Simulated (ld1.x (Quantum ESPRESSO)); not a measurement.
## Pseudopotential generation, with input and output: Nb

System: niobium (Nb, Z = 41), core [Kr], reference valence 4d4 5s0.75 5p0 (an ion of charge +0.25), valence charge 5.
Method: PAW potential, BLYP, scalar-relativistic, made with ld1.x (Quantum ESPRESSO) 7.5.

**Input file**
```
 &input
   title='Nb', zed=41., rel=1, dft='BLYP', iswitch=3,
   config='[Kr] 4d4 4f-2 5s0.75 5p0',
   nld=4, rlderiv=4.25, eminld=-2.0, emaxld=5.0, deld=0.02
 /
 &inputp
   pseudotype=3, lpaw=.true., tm=.true., lloc=-2, rcloc=2.55,
   nlcc=.true., new_core_ps=.true.,
   which_augfun='PSQ', rmatch_augfun=2.15,
   file_pseudopw='Nb.UPF', file_wfcaegen='ae.wfc', file_wfcncgen='nc.wfc', file_beta='beta', file_chi='chi', file_wfcusgen='us.wfc'
 /
8
5S  1  0   0.75   0.00  2.20  3.05  0.0
5S  1  0   0.00   3.70  2.20  3.05  0.0
5P  2  1   0.00   0.00  3.30  3.90  0.0
5P  2  1   0.00   0.90  3.30  3.90  0.0
4D  3  2   4.00   0.00  1.95  2.10  0.0
4D  3  2   0.00   1.35  1.95  2.10  0.0
4F  4  3  -2.00   0.05  2.80  3.80  0.0
4F  4  3  -2.00   2.40  2.80  3.80  0.0
 &test
   configts(1)='4d4 5s0.75 5p0'
 /
```

Launched with:
```bash
ld1.x < Nb.in > Nb.out
```

**The program's output**
```
     Program LD1 v.7.5
     --------------------------- All-electron run ----------------------------

     Nb
     scalar relativistic calculation

     atomic number is 41.00
     dft =BLYP   lsd =0 sic =0 latt =0  beta=0.20 tr2=1.0E-14
     Exchange-correlation= BLYP
                           (   1   3   1   3   0   0   0)
     mesh =1227 r(mesh) = 100.62774 a.u. xmin = -7.00 dx = 0.01250
     1 Ry =  13.60569312 eV, c = 137.03599908

     n l     nl                  e(Ry)          e(Ha)          e(eV)
     1 0     1S 1( 2.00)     -1382.7833      -691.3916    -18813.7246
     2 0     2S 1( 2.00)      -193.5035       -96.7517     -2632.7488
     2 1     2P 1( 6.00)      -172.8148       -86.4074     -2351.2656
     3 0     3S 1( 2.00)       -32.3476       -16.1738      -440.1117
     3 1     3P 1( 6.00)       -25.5872       -12.7936      -348.1321
     4 0     4S 1( 2.00)        -4.3930        -2.1965       -59.7704
     4 1     4P 1( 6.00)        -2.6365        -1.3183       -35.8717
     3 2     3D 1(10.00)       -14.5300        -7.2650      -197.6902
     4 2     4D 1( 4.00)        -0.3229        -0.1615        -4.3935
     5 0     5S 1( 0.75)        -0.3862        -0.1931        -5.2544
     5 1     5P 1( 0.00)        -0.1591        -0.0795        -2.1646

     final scf error:  7.3E-15 reached in  35 iterations

     Etot =   -7640.188975 Ry,   -3820.094487 Ha, -103950.066589 eV

     Ekin =    7866.970108 Ry,    3933.485054 Ha,  107035.581101 eV
     Encl =  -18401.170929 Ry,   -9200.585464 Ha, -250360.684757 eV
     Eh   =    3132.324741 Ry,    1566.162371 Ha,   42617.449193 eV
     Exc  =    -238.312896 Ry,    -119.156448 Ha,   -3242.412126 eV

     normalization and overlap integrals

     s(1S/1S) =  1.000000  <r> =   0.0361  <r2> =    0.0018  r(max) =   0.0235
     s(2S/2S) =  1.000000  <r> =   0.1580  <r2> =    0.0294  r(max) =   0.1335
     s(2P/2P) =  1.000000  <r> =   0.1377  <r2> =    0.0232  r(max) =   0.1066
     s(3S/3S) =  1.000000  <r> =   0.4434  <r2> =    0.2253  r(max) =   0.3961
     s(3P/3P) =  1.000000  <r> =   0.4460  <r2> =    0.2316  r(max) =   0.3912
     s(4S/4S) =  1.000000  <r> =   1.1580  <r2> =    1.5224  r(max) =   1.0242
     s(4P/4P) =  1.000000  <r> =   1.3029  <r2> =    1.9521  r(max) =   1.1179
     s(3D/3D) =  1.000000  <r> =   0.4331  <r2> =    0.2263  r(max) =   0.3325
     s(4D/4D) =  1.000000  <r> =   2.1855  <r2> =    6.0427  r(max) =   1.5090
     s(5S/5S) =  1.000000  <r> =   3.6309  <r2> =   15.1040  r(max) =   3.0387
     s(5P/5P) =  1.000000  <r> =   5.0744  <r2> =   29.9797  r(max) =   4.1018

     ------------------------ End of All-electron run ------------------------

     --------------------- Generating PAW atomic setup --------------------

      Generating local potential from pseudized AE potential:
      Matching radius rcloc =   2.5500
      Enforcing V''(0)=0 (lloc=-2)

      Local pseudo, rcloc= 2.551 Estimated cut-off energy=     4.94 Ry

      Computing core charge for nlcc:

       r > 1.65 : true rho core
      Core charge pseudized with two Bessel functions
      Integrated core pseudo-charge :  11.47
      Wfc-us  5S rcutus= 3.039  Estimated cut-off energy=     4.81 Ry
      Wfc-us  5S rcutus= 3.039  Estimated cut-off energy=    12.41 Ry
      Wfc-us  5P rcutus= 3.902  Estimated cut-off energy=     4.88 Ry
      Wfc-us  5P rcutus= 3.902  Estimated cut-off energy=     8.04 Ry
      Wfc-us  4D rcutus= 2.088  Estimated cut-off energy=    26.11 Ry
      Wfc-us  4D rcutus= 2.088  Estimated cut-off energy=    39.27 Ry
      Wfc-us  4F rcutus= 3.805  Estimated cut-off energy=     9.69 Ry
      Wfc-us  4F rcutus= 3.805  Estimated cut-off energy=     9.44 Ry

     Required augmentation: PSQ   radius:    2.150000

     Q pseudized with Bessel functions
     Expected ecutrho=     596.4495 due to l1=  2   l2=  2

 %%%%%%%%%%%%%%%%%%%%%%%%%%%%%%%%%%%%%%%%%%%%%%%%%%%%%%%%%%%%%%%%%%%%%%%%%%%%%%
     Error in routine new_paw_hamiltonian (1):
     negative rho
 %%%%%%%%%%%%%%%%%%%%%%%%%%%%%%%%%%%%%%%%%%%%%%%%%%%%%%%%%%%%%%%%%%%%%%%%%%%%%%

     stopping ...
```

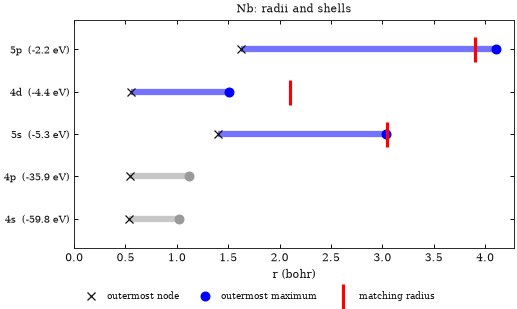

**Figure 1.** Outer shells of the all-electron reference atom: each bar runs from the outermost node (or the nucleus) to the outermost maximum of u(r); the tick is the radius chosen for the pseudo-wave. Shells without a tick have no pseudo-wave of their own. Levels, nodes and maxima are from ld1.x, scalar-relativistic.

- Radii against the shells: 5s: 3.05 bohr, outside the maximum; 4d: 2.10 bohr, outside the maximum; 5p: 3.90 bohr, between node and maximum.

**Outcome**

```tsv
quantity	value
outcome	ended with an error
hardware	1 CPU thread, shared host
```

**Diagnosis**

The generator stopped with the message “new_paw_hamiltonian: negative rho”. In words: the spherical valence density built from the smooth waves and the augmentation charge turned negative at some radius.

Cost: the run behind this lasted 0.15 s of wall time on one thread (processor not recorded).
